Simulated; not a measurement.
**Molecular dynamics, with input and output: C2H2AlCl (part 3 of 3)**

C2H2AlCl; UKS B3LYP/STO-3G. One setting was made poor on purpose. It belongs to a series of runs on one base structure; here: dynamics from the last frame of an earlier run.

Geometry of the input (Å):
```
Cl -0.6669  -2.4735  0.0919
C  -0.4779  -0.6826  0.1256
C  0.8585  -0.0853  0.1055
Al -0.4784  1.1471  -0.2168
H  1.8814  -0.5165  0.3039
H  -1.1199  2.4485  -0.6264
```

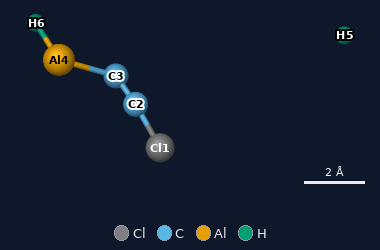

Fig. 1: The geometry at step 80 of the log (ball-and-stick view, seen on its broad side; atoms are numbered from 1 in the order of the input).

Trajectory as extended XYZ, continued:
```
6
Properties=species:S:1:pos:R:3:forces:R:3 step=61 time_fs=183.0 energy=-20975.28733 temperature=1397.7
Cl    0.0603   -2.8725   -0.6157    0.3952   2.0243   0.8413
C     0.2329   -1.1349    0.0539   -0.2321   2.1483   0.5451
C     0.4065    0.0848    0.5131   -1.8522  -3.6618  -1.7578
Al   -1.4352    0.9306    0.0435    0.4030  -0.6577   0.0177
H     5.5427   -1.1827   -1.4476    0.0000   0.0000   0.0000
H    -2.8615    0.2425   -0.2998    1.2862   0.1468   0.3537
6
Properties=species:S:1:pos:R:3:forces:R:3 step=62 time_fs=186.0 energy=-20975.31643 temperature=751.1
Cl    0.0863   -2.8880   -0.6178    0.3177   2.4585   0.9537
C     0.2251   -1.1124    0.0343   -0.5043  -1.7129  -0.8385
C     0.4341    0.0665    0.4545   -1.5840  -0.3708  -0.4714
Al   -1.4332    0.9005    0.0464    2.8333   0.7833   0.5839
H     5.6002   -1.2281   -1.5172    0.0000   0.0000   0.0000
H    -2.7539    0.3361   -0.2646   -1.0627  -1.1581  -0.2277
6
Properties=species:S:1:pos:R:3:forces:R:3 step=64 time_fs=192.0 energy=-20975.39324 temperature=1505.7
Cl    0.1068   -2.9164   -0.6196    0.2487   1.6519   0.7255
C     0.2374   -1.1910    0.0017   -0.3393  -0.7839  -0.6947
C     0.4510    0.0163    0.3199   -1.4663  -0.6535  -0.3504
Al   -1.4241    0.8545    0.0993    0.1000  -0.0547   0.0105
H     5.7635   -1.2615   -1.5568    0.0000   0.0000   0.0000
H    -2.9041    0.3413   -0.3736    1.4569  -0.1598   0.3092
6
Properties=species:S:1:pos:R:3:forces:R:3 step=65 time_fs=195.0 energy=-20975.42719 temperature=1472.7
Cl    0.1138   -2.9256   -0.6185    0.1890   0.2744   0.2623
C     0.2376   -1.2625   -0.0260    0.0196   2.4966   0.2009
C     0.4334   -0.0270    0.2677   -1.7281  -2.5084  -0.7767
Al   -1.4197    0.8548    0.1284   -0.3296  -0.3520  -0.1680
H     5.8568   -1.3384   -1.5280    0.0000   0.0000   0.0000
H    -2.9096    0.3190   -0.4322    1.8490   0.0894   0.4815
6
Properties=species:S:1:pos:R:3:forces:R:3 step=67 time_fs=201.0 energy=-20975.51193 temperature=2445.2
Cl    0.1573   -2.9329   -0.6179    0.0826  -2.6821  -0.7030
C     0.2539   -1.3649   -0.0469    0.1923   4.3626   0.8101
C     0.3695   -0.1326    0.1709   -2.1500  -1.0483  -0.3053
Al   -1.4338    0.8855    0.1989    4.3858   1.0765   2.2550
H     6.0357   -1.6291   -1.4361    0.0000   0.0000   0.0000
H    -2.4501    0.2877   -0.5351   -2.5107  -1.7088  -2.0568
6
Properties=species:S:1:pos:R:3:forces:R:3 step=68 time_fs=204.0 energy=-20975.65845 temperature=2520.3
Cl    0.1829   -2.9522   -0.6087    0.1295  -1.8383  -0.3282
C     0.2609   -1.3623   -0.0424    0.0666  -4.5642  -0.8411
C     0.3137   -0.1936    0.1174   -1.9408   7.1889   1.3194
Al   -1.4324    0.9044    0.2442    1.2484  -1.5934  -0.9727
H     6.1315   -1.8097   -1.4967    0.0000   0.0000   0.0000
H    -2.3614    0.1467   -0.8266    0.4964   0.8071   0.8226
6
Properties=species:S:1:pos:R:3:forces:R:3 step=70 time_fs=210.0 energy=-20975.37019 temperature=2507.5
Cl    0.1986   -2.9834   -0.5856    0.0961  -3.7995  -1.0666
C     0.3247   -1.4253   -0.0742   -0.3336   6.4004   1.1883
C     0.1700   -0.1844    0.0528    0.0186  -2.2351   0.7527
Al   -1.4301    0.9089    0.3497    0.7123  -1.8522  -2.5111
H     6.4322   -2.1940   -1.6668    0.0000   0.0000   0.0000
H    -1.9184    0.1870   -1.0838   -0.4933   1.4863   1.6367
6
Properties=species:S:1:pos:R:3:forces:R:3 step=71 time_fs=213.0 energy=-20975.33909 temperature=2087.8
Cl    0.1889   -2.9958   -0.5885    0.1656  -2.6576  -0.7588
C     0.3595   -1.4084   -0.0851   -0.7214   4.8944   0.8039
C     0.0939   -0.1833    0.0196    1.3238  -2.4467   1.1673
Al   -1.4212    0.9095    0.3848    1.0434  -0.4698  -0.4267
H     6.5824   -2.3827   -1.7328    0.0000   0.0000   0.0000
H    -1.6908    0.3757   -0.9931   -1.8114   0.6798  -0.7857
6
Properties=species:S:1:pos:R:3:forces:R:3 step=73 time_fs=219.0 energy=-20975.49508 temperature=2911.9
Cl    0.1881   -2.9960   -0.5856    0.8106   0.7100   0.3265
C     0.4022   -1.2873   -0.1143    1.0767  -7.1395  -1.2135
C    -0.0295   -0.1891   -0.0610   -0.2971   4.8584   1.4677
Al   -1.3982    0.9167    0.4330   -1.0967   1.0891  -2.5817
H     6.9452   -2.7516   -1.7145    0.0000   0.0000   0.0000
H    -1.8088    1.0366   -1.1652   -0.4937   0.4820   2.0010
6
Properties=species:S:1:pos:R:3:forces:R:3 step=74 time_fs=222.0 energy=-20975.43753 temperature=2880.4
Cl    0.1932   -2.9992   -0.5712    0.8262   1.0191   0.4023
C     0.4088   -1.2684   -0.1210   -0.9571  -2.1907  -0.9204
C    -0.0815   -0.1410   -0.1181    2.4118  -1.0572   0.1437
Al   -1.4084    0.9102    0.4344   -2.8846   2.8618  -2.4820
H     7.0913   -2.8733   -1.5417    0.0000   0.0000   0.0000
H    -2.0199    1.4330   -1.1431    0.6037  -0.6330   2.8564
6
Properties=species:S:1:pos:R:3:forces:R:3 step=76 time_fs=228.0 energy=-20975.99116 temperature=3378.3
Cl    0.2088   -3.0165   -0.5445    0.6969  -0.1828   0.2385
C     0.3647   -1.3214   -0.1006   -1.9323   1.8769  -1.2861
C    -0.1138   -0.1617   -0.2880    1.9899  -2.7089   0.5266
Al   -1.4460    0.8983    0.4102   -0.8298   1.0952   0.6890
H     7.2925   -2.8145   -1.0785    0.0000   0.0000   0.0000
H    -2.0422    2.0087   -0.4488    0.0753  -0.0804  -0.1680
6
Properties=species:S:1:pos:R:3:forces:R:3 step=77 time_fs=231.0 energy=-20975.91015 temperature=1979.3
Cl    0.2136   -3.0226   -0.5403    0.6166  -1.3569   0.0851
C     0.3183   -1.3604   -0.1043   -0.9036   0.9399  -1.0548
C    -0.0900   -0.2120   -0.3522   -0.2881   0.6245   1.0836
Al   -1.4752    0.8971    0.4296    0.8101  -1.3865   0.8287
H     7.3218   -2.7804   -0.8518    0.0000   0.0000   0.0000
H    -1.9928    2.1467   -0.1286   -0.2349   1.1790  -0.9426
6
Properties=species:S:1:pos:R:3:forces:R:3 step=79 time_fs=237.0 energy=-20975.44063 temperature=1853.5
Cl    0.2316   -3.0717   -0.5392    0.4834  -1.7385   0.0991
C     0.1933   -1.4131   -0.1539    0.4800  -2.8587  -0.2475
C    -0.0486   -0.2646   -0.4148   -2.4920   5.5632   1.0106
Al   -1.5230    0.8866    0.4719    0.7325   1.4129  -1.1494
H     7.3816   -2.5423   -0.4726    0.0000   0.0000   0.0000
H    -1.9105    2.5401    0.1044    0.7960  -2.3789   0.2871
6
Properties=species:S:1:pos:R:3:forces:R:3 step=80 time_fs=240.0 energy=-20975.78564 temperature=1904.3
Cl    0.2445   -3.0984   -0.5263    0.5581  -3.2536  -0.3052
C     0.1328   -1.4714   -0.2020   -0.5803   4.0398  -0.7022
C    -0.0552   -0.2575   -0.4478   -1.6492   0.2883   2.0124
Al   -1.5294    0.8887    0.4739    1.3832  -0.4595  -0.9148
H     7.4088   -2.3981   -0.3654    0.0000   0.0000   0.0000
H    -1.7057    2.4229    0.1956    0.2882  -0.6150  -0.0903
6
Properties=species:S:1:pos:R:3:forces:R:3 step=82 time_fs=246.0 energy=-20975.97274 temperature=1801.1
Cl    0.2564   -3.1559   -0.5008    0.5003  -2.3506  -0.1111
C    -0.0158   -1.5103   -0.3063   -0.0297   1.5847  -0.4270
C    -0.1124   -0.2930   -0.4836   -2.1759   1.6804   1.7288
Al   -1.5377    0.8930    0.4696    1.7968  -0.3084  -1.3073
H     7.3359   -2.3494   -0.0970    0.0000   0.0000   0.0000
H    -1.3659    2.4299    0.2137   -0.0915  -0.6061   0.1166
6
Properties=species:S:1:pos:R:3:forces:R:3 step=83 time_fs=249.0 energy=-20975.94135 temperature=2014.2
Cl    0.2457   -3.1936   -0.4888    0.1165  -0.3980   0.0252
C    -0.0797   -1.4993   -0.3529    0.6212  -2.7642  -0.2746
C    -0.1551   -0.2961   -0.4591   -2.1206   3.7548   1.2334
Al   -1.5349    0.8882    0.4661    1.7749   1.6026  -1.3936
H     7.1815   -2.5147    0.0315    0.0000   0.0000   0.0000
H    -1.2858    2.5446    0.1924   -0.3920  -2.1952   0.4097
6
Properties=species:S:1:pos:R:3:forces:R:3 step=85 time_fs=255.0 energy=-20975.99919 temperature=2090.3
Cl    0.2216   -3.2454   -0.4615   -0.0807   0.6778  -0.1987
C    -0.2000   -1.5272   -0.4538   -0.1446   5.5235   0.5798
C    -0.3052   -0.2206   -0.3677    0.5509  -6.8724  -0.5531
Al   -1.5382    0.9111    0.4618   -0.6304  -1.7410   0.6017
H     6.8448   -2.7008    0.2534    0.0000   0.0000   0.0000
H    -1.3813    2.3055    0.2218    0.3048   2.4122  -0.4296
6
Properties=species:S:1:pos:R:3:forces:R:3 step=86 time_fs=258.0 energy=-20976.02787 temperature=2038.8
Cl    0.2067   -3.2686   -0.4533   -0.5965   2.2099  -0.2569
C    -0.2649   -1.4919   -0.4880    0.7021   1.6392   0.7800
C    -0.3752   -0.2296   -0.3116    0.9496  -5.1943  -1.2319
Al   -1.5475    0.9210    0.4700   -1.2791  -0.8796   1.2934
H     6.6781   -2.6698    0.3259    0.0000   0.0000   0.0000
H    -1.4866    2.3175    0.1760    0.2239   2.2248  -0.5846
6
Properties=species:S:1:pos:R:3:forces:R:3 step=88 time_fs=264.0 energy=-20975.80664 temperature=1148.4
Cl    0.1631   -3.2903   -0.4536   -1.1641   3.5041  -0.1618
C    -0.3763   -1.4396   -0.4611    2.1842  -6.6943  -0.5250
C    -0.4984   -0.2592   -0.2483    0.8233   0.7689  -0.7606
Al   -1.5589    0.9424    0.4998   -2.0368   3.0604   1.4457
H     6.4510   -2.6888    0.4081    0.0000   0.0000   0.0000
H    -1.6919    2.4028   -0.0245    0.1935  -0.6391   0.0016
6
Properties=species:S:1:pos:R:3:forces:R:3 step=89 time_fs=267.0 energy=-20976.05530 temperature=1705.8
Cl    0.1417   -3.2920   -0.4483   -0.9133   2.8550  -0.0915
C    -0.3899   -1.4932   -0.4234    1.0891  -0.7393   0.2159
C    -0.5512   -0.2575   -0.2705    1.6191  -4.6513  -1.4689
Al   -1.5780    0.9511    0.5092   -1.8114   2.6875   1.3051
H     6.3124   -2.6742    0.3804    0.0000   0.0000   0.0000
H    -1.7324    2.3036   -0.1931    0.0165  -0.1519   0.0394
6
Properties=species:S:1:pos:R:3:forces:R:3 step=91 time_fs=273.0 energy=-20976.27817 temperature=1603.0
Cl    0.1242   -3.2877   -0.4298   -0.4871   1.5514  -0.0167
C    -0.3962   -1.5646   -0.3399    0.9055  -2.0471  -0.3064
C    -0.6167   -0.3575   -0.3653   -0.3925  -0.2473   0.7940
Al   -1.6045    0.9840    0.5514    0.1839   1.7483  -1.9957
H     6.0205   -2.6838    0.2927    0.0000   0.0000   0.0000
H    -1.6852    2.1975   -0.5516   -0.2097  -1.0053   1.5249
6
Properties=species:S:1:pos:R:3:forces:R:3 step=92 time_fs=276.0 energy=-20976.25129 temperature=1962.3
Cl    0.1242   -3.2886   -0.4198    0.1960  -0.5805  -0.1042
C    -0.3686   -1.6394   -0.2998   -0.6460   3.5809  -0.5154
C    -0.6302   -0.4061   -0.4179   -0.0859  -2.8473   1.7259
Al   -1.5939    1.0112    0.5580    0.8187   0.2347  -2.3066
H     5.8616   -2.6652    0.1573    0.0000   0.0000   0.0000
H    -1.6651    2.1322   -0.5756   -0.2828  -0.3880   1.2004
6
Properties=species:S:1:pos:R:3:forces:R:3 step=94 time_fs=282.0 energy=-20975.43763 temperature=2659.4
Cl    0.1186   -3.2899   -0.3834    2.1339  -7.4388  -0.6963
C    -0.2952   -1.7763   -0.2110   -3.4562  12.1838  -0.8258
C    -0.6371   -0.5575   -0.4727    0.1756  -3.0127   3.1168
Al   -1.5353    1.0634    0.5166    1.3477  -2.2490  -1.5421
H     5.3983   -2.6010   -0.0721    0.0001   0.0000   0.0000
H    -1.6832    2.1371   -0.5334   -0.2010   0.5166  -0.0526
6
Properties=species:S:1:pos:R:3:forces:R:3 step=95 time_fs=285.0 energy=-20975.04392 temperature=2568.8
Cl    0.1133   -3.3011   -0.3511    1.1662  -4.0691   0.0279
C    -0.2933   -1.7233   -0.1769    2.3713  -7.8022   1.7208
C    -0.6069   -0.6610   -0.4569   -4.7950  14.0315   0.0073
Al   -1.4858    1.0821    0.5092    1.1030  -0.6479  -3.3168
H     5.1385   -2.4524   -0.0937    0.0001   0.0000   0.0000
H    -1.6610    2.3321   -0.6092    0.1543  -1.5123   1.5608
6
Properties=species:S:1:pos:R:3:forces:R:3 step=97 time_fs=291.0 energy=-20976.05298 temperature=2127.0
Cl    0.1044   -3.3367   -0.2770    1.2282  -4.4397  -0.3111
C    -0.3071   -1.7687   -0.0852   -1.9680   7.4270  -1.0465
C    -0.6143   -0.5748   -0.3867   -0.0530  -1.4195   2.2752
Al   -1.3927    1.1006    0.4633    0.6812  -1.0196  -1.2200
H     4.8129   -2.0554   -0.0157    0.0003   0.0001   0.0000
H    -1.5913    2.3246   -0.4883    0.1114  -0.5482   0.3023
6
Properties=species:S:1:pos:R:3:forces:R:3 step=98 time_fs=294.0 energy=-20976.07850 temperature=2258.8
Cl    0.1043   -3.3494   -0.2548    0.6221  -2.1073  -0.1753
C    -0.3431   -1.7389   -0.0291   -1.6945   7.0381  -1.5157
C    -0.6225   -0.5095   -0.3487    0.8058  -4.4369   1.9897
Al   -1.3461    1.0888    0.4474    0.4963  -2.7455   1.5061
H     4.7693   -1.8715    0.0396    0.0003   0.0001   0.0000
H    -1.4852    2.2296   -0.3669   -0.2299   2.2517  -1.8048
6
Properties=species:S:1:pos:R:3:forces:R:3 step=100 time_fs=300.0 energy=-20975.71188 temperature=1925.0
Cl    0.1035   -3.3610   -0.2389   -0.6686   2.5208   0.5008
C    -0.4004   -1.5790    0.0532    1.2728  -5.2431  -0.3373
C    -0.6072   -0.4280   -0.3036    0.9145  -1.1207  -1.7396
Al   -1.2291    1.0159    0.4193   -1.5088   5.7303   0.6058
H     4.8143   -1.4770   -0.1604    0.0002   0.0000   0.0000
H    -1.2137    2.4611   -0.3896   -0.0100  -1.8873   0.9704
```

Summary:

| quantity | value |
| --- | --- |
| outcome | finished |
| mean temperature over the second half | 1921 K |
| trajectory | 100 steps, 300 fs |
| ensemble | nvt_langevin |
| temperature in the input | 2000.0 K |
| time step | 3.0 fs |
| potential energy (last step) | −20975.7121 eV |
| mean-field energy (last step) | −20975.7121 eV |
| ⟨S²⟩ (last step) | 1.014 |
| largest force (length of the vector) (last step) | 5.957 eV/Å |
| wall time | 2.7 min |
| peak memory | 0.11 GiB |

Notes:

A deliberately poor setting: time step. ⟨S²⟩ is 1.01 against 0.00 for a pure state: the solution is spin-contaminated. So short a trajectory is not equilibrated. The logged temperature at the start can lie below the typed one, since it is counted over all degrees of freedom.
